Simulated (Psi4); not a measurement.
# Excited-state calculation, with input and output: C2H4 (charge +1) (part 1 of 3)

The run: excited-state calculation of C2H4, charge +1, multiplicity 2. Method and program: EOM-CCSD/cc-pVDZ, UHF (Psi4 1.11).

The geometry comes from this level: GFN2-xTB.

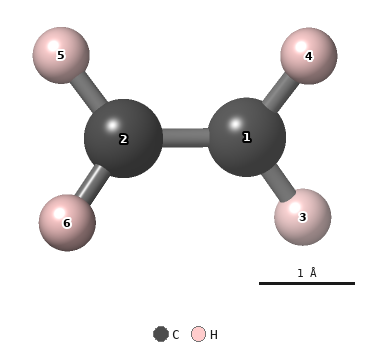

The structure as given in the input (ball-and-stick view, seen on its broad side; atoms are numbered from 1 in the order of the input).

Input (run.py):
```python
import psi4

psi4.set_memory('1600 MB')
psi4.set_num_threads(1)
psi4.set_output_file('output.dat', False)

m = psi4.geometry("""
1 2
C     -0.161720    -0.630520    -0.058830
C      0.161070     0.630500     0.058990
H     -1.053630    -1.096470     0.377870
H      0.421130    -1.380370    -0.609050
H      0.716390     1.210870    -0.688350
H     -0.083230     1.265990     0.919370
units angstrom
symmetry c1
no_reorient
no_com
""")

psi4.set_options(dict(reference='uhf', scf_type='pk', roots_per_irrep=[2], soscf=True, screening='schwarz'))

energy_value = psi4.properties("eom-ccsd/cc-pVDZ", properties=['oscillator_strength'])
print('E =', round(energy_value, 9))
```

Machine: 1 thread of Intel Xeon @ 2.80GHz (Skylake/Cascade Lake), 24 GiB of memory available, shared host.

Command:
```bash
python run.py
```

Log:
```
Psi4 1.11 release

    Primary   basis highest AM E, G, H:  7, 6, 3
    Auxiliary basis highest AM E, G, H:  7, 7, 4
    Onebody   basis highest AM E, G, H:  -, -, -
    Solid Harmonics ordering:            Gaussian

   => Loading Basis Set <=

    Name: CC-PVDZ
    Role: ORBITAL
    Keyword: BASIS

         ---------------------------------------------------------
                                   SCF
                              UHF Reference
                        1 Threads,   1525 MiB Core
         ---------------------------------------------------------

  ==> Geometry <==

    Molecular point group: c1
    Full point group: C1

    Geometry (in Angstrom), charge = 1, multiplicity = 2:

       Center              X                  Y                   Z               Mass
    ------------   -----------------  -----------------  -----------------  -----------------
         C           -0.161720000000    -0.630520000000    -0.058830000000    12.000000000000
         C            0.161070000000     0.630500000000     0.058990000000    12.000000000000
         H           -1.053630000000    -1.096470000000     0.377870000000     1.007825032230
         H            0.421130000000    -1.380370000000    -0.609050000000     1.007825032230
         H            0.716390000000     1.210870000000    -0.688350000000     1.007825032230
         H           -0.083230000000     1.265990000000     0.919370000000     1.007825032230

  Running in c1 symmetry.

  Rotational constants: A =      5.18118  B =      0.98497  C =      0.84634 [cm^-1]
  Rotational constants: A = 155327.97009  B =  29528.70677  C =  25372.73510 [MHz]
  Nuclear repulsion =   33.435096270271131

  Charge       = 1
  Multiplicity = 2
  Electrons    = 15
  Nalpha       = 8
  Nbeta        = 7

  ==> Algorithm <==

  SCF Algorithm Type is PK.
  DIIS enabled.
  MOM disabled.
  Fractional occupation disabled.
  Guess Type is SAD.
  Energy threshold   = 1.00e-10
  Density threshold  = 1.00e-10
  Integral threshold = 1.00e-12

  ==> Primary Basis <==

  Basis Set: CC-PVDZ
    Blend: CC-PVDZ
    Number of shells: 24
    Number of basis functions: 48
    Number of Cartesian functions: 50
    Spherical Harmonics?: true
    Max angular momentum: 2

  ==> Integral Setup <==

  Using in-core PK algorithm.
   Calculation information:
      Number of atoms:                   6
      Number of AO shells:              24
      Number of primitives:             64
      Number of atomic orbitals:        50
      Number of basis functions:        48

      Integral cutoff                 1.00e-12
      Number of threads:                 1

  Performing in-core PK
  Using 1384152 doubles for integral storage.
  We computed 45150 shell quartets total.
  Whereas there are 45150 unique shell quartets.

  ==> DiskJK: Disk-Based J/K Matrices <==

    J tasked:                  Yes
    K tasked:                  Yes
    wK tasked:                  No
    Memory [MiB]:             1144
    Schwarz Cutoff:          1E-12

  Minimum eigenvalue in the overlap matrix is 4.3701461653E-03.
  Reciprocal condition number of the overlap matrix is 9.2746529425E-04.
    Using symmetric orthogonalization.

  ==> Pre-Iterations <==

  SCF Guess: Superposition of Atomic Densities via on-the-fly atomic UHF (no occupation information).

   -------------------------
    Irrep   Nso     Nmo
   -------------------------
     A         48      48
   -------------------------
    Total      48      48
   -------------------------

  ==> Iterations <==

                        Total Energy        Delta E     RMS |[F,P]|

   @UHF iter SAD:   -77.33572578141079   -7.73357e+01   0.00000e+00
   @UHF iter   1:   -77.63019904162068   -2.94473e-01   4.35246e-03 DIIS/ADIIS
   @UHF iter   2:   -77.68281265052805   -5.26136e-02   1.61730e-03 DIIS/ADIIS
   @UHF iter   3:   -77.69624549249156   -1.34328e-02   8.07333e-04 SOSCF, nmicro=5
   @UHF iter   4:   -77.70435539426057   -8.10990e-03   1.97890e-04 SOSCF, nmicro=5
   @UHF iter   5:   -77.70452427841875   -1.68884e-04   8.14935e-06 SOSCF, nmicro=5
   @UHF iter   6:   -77.70452451502972   -2.36611e-07   4.07738e-07 SOSCF, nmicro=5
   @UHF iter   7:   -77.70452451545142   -4.21707e-10   1.87843e-08 SOSCF, nmicro=5
   @UHF iter   8:   -77.70452451545252   -1.09424e-12   1.16369e-09 SOSCF, nmicro=5
   @UHF iter   9:   -77.70452451545250    1.42109e-14   5.90499e-11 SOSCF, nmicro=conv
  Energy and wave function converged.

  ==> Post-Iterations <==

   @Spin Contamination Metric:   1.207321403E-02
   @S^2 Expected:                7.500000000E-01
   @S^2 Observed:                7.620732140E-01
   @S   Expected:                5.000000000E-01
   @S   Observed:                5.000000000E-01

    Orbital Energies [Eh]
    ---------------------

    Alpha Occupied:

       1A    -11.585192     2A    -11.583193     3A     -1.400848
       4A     -1.111475     5A     -0.945413     6A     -0.930064
       7A     -0.816304     8A     -0.722091

    Alpha Virtual:

       9A     -0.174145    10A     -0.022967    11A      0.001728
      12A      0.002392    13A      0.080498    14A      0.210753
      15A      0.295416    16A      0.326166    17A      0.368792
      18A      0.432883    19A      0.473163    20A      0.481833
      21A      0.576565    22A      0.624951    23A      0.683379
      24A      0.726254    25A      0.752866    26A      0.835500
      27A      0.938813    28A      0.947398    29A      1.049415
      30A      1.330943    31A      1.434669    32A      1.462772
      33A      1.503544    34A      1.511868    35A      1.522126
      36A      1.607778    37A      1.703152    38A      1.707772
      39A      1.929386    40A      1.942946    41A      1.983316
      42A      2.094292    43A      2.246235    44A      2.411425
      45A      2.430035    46A      2.533697    47A      2.655657
      48A      3.037924

    Beta Occupied:

       1A    -11.574873     2A    -11.573198     3A     -1.329244
       4A     -1.079955     5A     -0.919641     6A     -0.915180
       7A     -0.803496

    Beta Virtual:

       8A     -0.270010     9A     -0.080657    10A     -0.017474
      11A      0.010521    12A      0.011957    13A      0.084964
      14A      0.216769    15A      0.306867    16A      0.339840
      17A      0.440992    18A      0.465050    19A      0.507705
      20A      0.539742    21A      0.582855    22A      0.637130
      23A      0.693232    24A      0.741527    25A      0.768198
      26A      0.873507    27A      0.964582    28A      0.965656
      29A      1.082766    30A      1.358712    31A      1.451719
      32A      1.481091    33A      1.515024    34A      1.520453
      35A      1.524025    36A      1.614222    37A      1.717438
      38A      1.721913    39A      1.949790    40A      1.958204
      41A      2.001653    42A      2.100822    43A      2.251121
      44A      2.416784    45A      2.435541    46A      2.540428
      47A      2.662404    48A      3.045248

    Final Occupation by Irrep:
              A
    DOCC [     7 ]
    SOCC [     1 ]
    NA   [     8 ]
    NB   [     7 ]

  @UHF Final Energy:   -77.70452451545250

   => Energetics <=

    Nuclear Repulsion Energy =             33.4350962702711314
    One-Electron Energy =                -164.9890727049329371
    Two-Electron Energy =                  53.8494519192093222
    Total Energy =                        -77.7045245154525048

  UHF NO Occupations:
  HONO-2 :    6  A 1.9992439
  HONO-1 :    7  A 1.9958194
  HONO-0 :    8  A 1.0000000
  LUNO+0 :    9  A 0.0041806
  LUNO+1 :   10  A 0.0007561
  LUNO+2 :   11  A 0.0007011
  LUNO+3 :   12  A 0.0002944

Computation Completed

Properties will be evaluated at   0.000000,   0.000000,   0.000000 [a0]

Properties computed using the SCF density matrix

 Multipole Moments:

 ------------------------------------------------------------------------------------
     Multipole            Electronic (a.u.)      Nuclear  (a.u.)        Total (a.u.)
 ------------------------------------------------------------------------------------

 L = 1.  Multiply by 2.5417464519 to convert [e a0] to [Debye]
 Dipole X            :          0.0060756           -0.0061227           -0.0000471
 Dipole Y            :          0.0001990           -0.0001890            0.0000100
 Dipole Z            :         -0.0015039            0.0015118            0.0000078
 Magnitude           :                                                    0.0000488

 ------------------------------------------------------------------------------------

	total time  =          2 seconds =       0.03 minutes
 MINTS: Wrapper to libmints.

   Calculation information:
      Number of threads:                 1
      Number of atoms:                   6
      Number of AO shells:              24
      Number of SO shells:              24
      Number of primitives:             64
      Number of atomic orbitals:        50
      Number of basis functions:        48

      Number of irreps:                  1
      Integral cutoff                 1.00e-12
      Number of functions per irrep: [  48 ]

 OEINTS: Overlap, kinetic, potential, dipole, and quadrupole integrals
         stored in file 35.

      Computing two-electron integrals...done
      Computed 682150 non-zero two-electron integrals.
        Stored in file 33.

	Wfn Parameters:
	--------------------
	Wavefunction         = EOM_CCSD
	Number of irreps     = 1
	Number of MOs        = 48
	Number of active MOs = 48
	AO-Basis             = NONE
	Semicanonical        = false
	Reference            = UHF
	Print Level          = 1

	IRREP	# MOs	# FZDC	# DOCC	# SOCC	# VIRT	# FZVR
	-----	-----	------	------	------	------	------
	 A	   48	    0	    7	    1	    40	    0
	Transforming integrals...
	IWL integrals will be deleted.
	(OO|OO)...
	Presorting SO-basis two-electron integrals.
	Sorting File: SO Ints (nn|nn) nbuckets = 1
	Constructing frozen core operators
	Starting AA/AB first half-transformation.
	Sorting AA/AB half-transformed integrals.
	Starting BB first half-transformation.
	Sorting BB half-transformed integrals.
	First half integral transformation complete.
	Starting AA second half-transformation.
	Starting AB second half-transformation.
	Starting BB second half-transformation.
	Two-electron integral transformation complete.
	(OO|OV)...
	Starting AA second half-transformation.
	Starting AB second half-transformation.
	Starting BB second half-transformation.
	Two-electron integral transformation complete.
	(OO|VV)...
	Starting AA second half-transformation.
	Starting AB second half-transformation.
	Starting BB second half-transformation.
	Two-electron integral transformation complete.
	(OV|OO)...
	Starting AA/AB first half-transformation.
	Sorting AA/AB half-transformed integrals.
	Starting BB first half-transformation.
	Sorting BB half-transformed integrals.
	First half integral transformation complete.
	Starting AA second half-transformation.
	Starting AB second half-transformation.
	Starting BB second half-transformation.
	Two-electron integral transformation complete.
	(OV|OV)...
	Starting AA second half-transformation.
	Starting AB second half-transformation.
	Starting BB second half-transformation.
	Two-electron integral transformation complete.
	(OV|VV)...
	Starting AA second half-transformation.
	Starting AB second half-transformation.
	Starting BB second half-transformation.
	Two-electron integral transformation complete.
	(VV|OO)...
	Starting AA/AB first half-transformation.
	Sorting AA/AB half-transformed integrals.
	Starting BB first half-transformation.
	Sorting BB half-transformed integrals.
	First half integral transformation complete.
	Starting AA second half-transformation.
	Starting AB second half-transformation.
	Starting BB second half-transformation.
	Two-electron integral transformation complete.
	(VV|OV)...
	Starting AA second half-transformation.
	Starting AB second half-transformation.
	Starting BB second half-transformation.
	Two-electron integral transformation complete.
	(VV|VV)...
	Starting AA second half-transformation.
	Starting AB second half-transformation.
	Starting BB second half-transformation.
	Two-electron integral transformation complete.
	Frozen core energy     =      0.00000000000000

	Size of irrep 0 of <AB|CD> integrals:      0.608 (MW) /      4.867 (MB)
	Total:                                     0.608 (MW) /      4.867 (MB)

	Size of irrep 0 of <ab|cd> integrals:      0.672 (MW) /      5.379 (MB)
	Total:                                     0.672 (MW) /      5.379 (MB)

	Size of irrep 0 of <Ab|Cd> integrals:      2.690 (MW) /     21.517 (MB)
	Total:                                     2.690 (MW) /     21.517 (MB)

	Size of irrep 0 of <IA|BC> integrals:      0.512 (MW) /      4.096 (MB)
	Total:                                     0.512 (MW) /      4.096 (MB)

	Size of irrep 0 of <ia|bc> integrals:      0.482 (MW) /      3.860 (MB)
	Total:                                     0.482 (MW) /      3.860 (MB)

	Size of irrep 0 of <Ia|Bc> integrals:      0.538 (MW) /      4.303 (MB)
	Total:                                     0.538 (MW) /      4.303 (MB)

	Size of irrep 0 of <iA|bC> integrals:      0.459 (MW) /      3.674 (MB)
	Total:                                     0.459 (MW) /      3.674 (MB)

	Size of irrep 0 of tIjAb amplitudes:       0.092 (MW) /      0.735 (MB)
	Total:                                     0.092 (MW) /      0.735 (MB)

	Nuclear Rep. energy          =     33.43509627027113
	SCF energy                   =    -77.70452451545250
	One-electron energy          =   -164.98907269987529
	Two-electron (AA) energy     =     12.18335180311874
	Two-electron (BB) energy     =      9.10620767216861
	Two-electron (AB) energy     =     32.55989243886435
	Two-electron energy          =     53.84945191415170
	Reference energy             =    -77.70452451545246

	total time  =          2 seconds =       0.03 minutes
            **************************
            *                        *
            *        CCENERGY        *
            *                        *
            **************************

    Nuclear Rep. energy (wfn)     =   33.435096270271131
    SCF energy          (wfn)     =  -77.704524515452505
    Reference energy    (file100) =  -77.704524515452462
```

The Psi4 run behind this (6 atoms in its input) took 24 s of wall time on one thread of Intel Xeon at 2.8 GHz (Skylake/Cascade Lake). The machine was shared, so the time is rough.
